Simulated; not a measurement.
## Phonon calculation, with input and output: C2H3F3Mo

System: C2H3F3Mo (Mo(CMe)F3).
Method: RKS PBE0-D4/def2-SVP.

Figures and captions count atoms from 1; the log counts them from 0 in places.

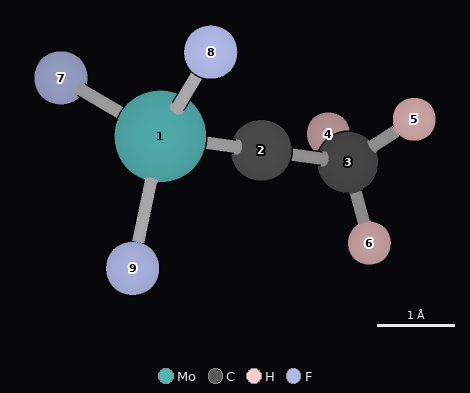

*The structure as given in the input (ball-and-stick view, seen at a tilt; atoms are numbered from 1 in the order of the input). Sticks mark near contacts.*

**The input**
```yaml
crystal:
  periodic: [false, false, false]
  atoms:
    - { symbol: Mo, position_ang: [0.006655, 0.008085, -1.58345] }
    - { symbol: C, position_ang: [-0.000548, -0.00056, 0.123495] }
    - { symbol: C, position_ang: [-0.006679, -0.008105, 1.586358] }
    - { symbol: H, position_ang: [0.989683, 0.252862, 1.979511] }
    - { symbol: H, position_ang: [-0.735035, 0.722713, 1.974708] }
    - { symbol: H, position_ang: [-0.279548, -1.005846, 1.96773] }
    - { symbol: F, position_ang: [1.750633, 0.467732, -2.006444] }
    - { symbol: F, position_ang: [-1.258746, 1.290336, -2.015029] }
    - { symbol: F, position_ang: [-0.466428, -1.727199, -2.026893] }
basis:
  gaussian: { orbitals: def2-SVP }
hamiltonian:
  xc: pbe0
  dispersion: d4
phonons: {}
```

Hardware: 1 thread of Arm Neoverse V2, 24 GiB of memory available, shared host.

Run as:
```bash
dft run input.yaml --threads 1 --pin off --max-ram 2560MiB --backend cpu --events-out ev --progress --plain --runs-dir out
```

**What the program printed**
```
Engine: dft, aarch64-unknown-linux-gnu
Functional definition: PBE0
  parameter a = 0.25
  parameter kappa = 0.804
  parameter beta = 0.06672455060314922
  exchange = (1 - a)*pbe_x(kappa = kappa, mu = beta*pi^2/3) + a*exact_x
  correlation = pbe_c(beta = beta)
1274 factors; integrals over basis functions are off by at most 3.1e-4 eV
mean field evaluation 1: about -12099.3191 eV, gradient 8.4e1 eV
mean field evaluation 2: about -12006.0758 eV, gradient 2.1e2 eV
mean field evaluation 4: about -12112.8911 eV, gradient 1.5e1 eV
mean field evaluation 8: about -12113.4499 eV, gradient 4.8e-1 eV
mean field evaluation 16: about -12113.4505 eV, gradient 2.0e-5 eV
mean field -12113.45045361 eV, -445.1610933786 hartree, gradient 2.0e-5 eV, S^2 0.000000; 0 other end points of the search recorded, 0 dependent functions left out
the calculation of the forces begins
reference -12113.45050843 eV, -445.1610953932 hartree; 28, 28 occupied and 88, 88 virtual orbitals, 1274 factors
these checks for a lower state are left out or cut short: stability, starts, cluster_reference, orbital_swaps, neighbouring_geometries, increment
1274 factors; integrals over basis functions are off by at most 3.1e-4 eV
mean field -12113.45029962 eV, -445.1610877197 hartree, gradient 2.4e-6 eV, S^2 0.000000; 0 other end points of the search recorded, 0 dependent functions left out
[... from here on the field's lines of each further geometry are left out, up to the last ...]
the calculation of the forces begins
reference -12113.45048183 eV, -445.1610944156 hartree; 28, 28 occupied and 88, 88 virtual orbitals, 1274 factors
these checks for a lower state are left out or cut short: stability, starts, cluster_reference, orbital_swaps, neighbouring_geometries, increment
1274 factors; integrals over basis functions are off by at most 3.1e-4 eV
mean field -12113.45045592 eV, -445.1610934633 hartree, gradient 2.0e-6 eV, S^2 0.000000; 0 other end points of the search recorded, 0 dependent functions left out
the calculation of the forces begins
reference -12113.45051074 eV, -445.1610954780 hartree; 28, 28 occupied and 88, 88 virtual orbitals, 1274 factors
Total energy: -12113.61629934 eV, -445.1671880968 hartree
Atom 0 at     0.006655     0.008085    -1.583450 Å, force    -0.000039     0.000141     0.001623 eV/Å
Atom 1 at    -0.000548    -0.000560     0.123495 Å, force     0.000000    -0.000250    -0.000832 eV/Å
Atom 2 at    -0.006679    -0.008105     1.586358 Å, force     0.000041     0.000571     0.001505 eV/Å
Atom 3 at     0.989683     0.252862     1.979511 Å, force    -0.000888    -0.000255    -0.000388 eV/Å
Atom 4 at    -0.735035     0.722713     1.974708 Å, force     0.000685    -0.000694    -0.000389 eV/Å
Atom 5 at    -0.279548    -1.005846     1.967730 Å, force     0.000158     0.000609    -0.000397 eV/Å
Atom 6 at     1.750633     0.467732    -2.006444 Å, force     0.000013    -0.000061    -0.000376 eV/Å
Atom 7 at    -1.258746     1.290336    -2.015029 Å, force    -0.000009    -0.000039    -0.000303 eV/Å
Atom 8 at    -0.466428    -1.727199    -2.026893 Å, force     0.000039    -0.000023    -0.000444 eV/Å
Dipole moment:    -0.001919    -0.002384     0.457887 e Å
Vibrations: 53.72 131.26 131.29 162.07 162.09 233.37 421.19 421.20 639.74 688.84 716.47 716.48 976.37 976.38 1344.11 1420.88 1420.91 1464.22 3038.35 3139.28 3139.36 cm⁻¹, zero-point energy 1.326482 eV
```

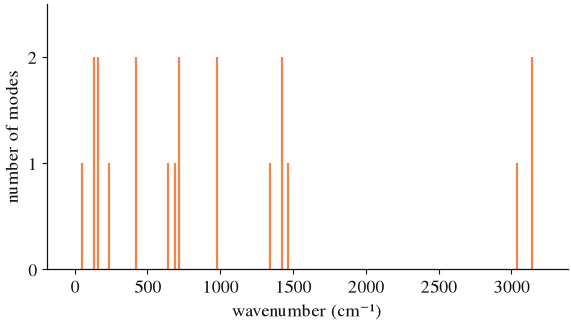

*Harmonic vibrational wavenumbers from the force constants; neighbouring modes closer than 14 cm⁻¹ are counted in one stick.*

21 modes from 54 to 3139 cm⁻¹, none imaginary.

**Key numbers**

```csv
quantity,value
outcome,converged
total energy,−12113.6163 eV
mean-field energy,−12113.4505 eV
largest force (length of the vector),0.002 eV/Å
wall time,3.7 min
peak memory,0.28 GiB
```

**Notes**

The run takes a singlet; with an open-shell metal another spin state may lie lower.
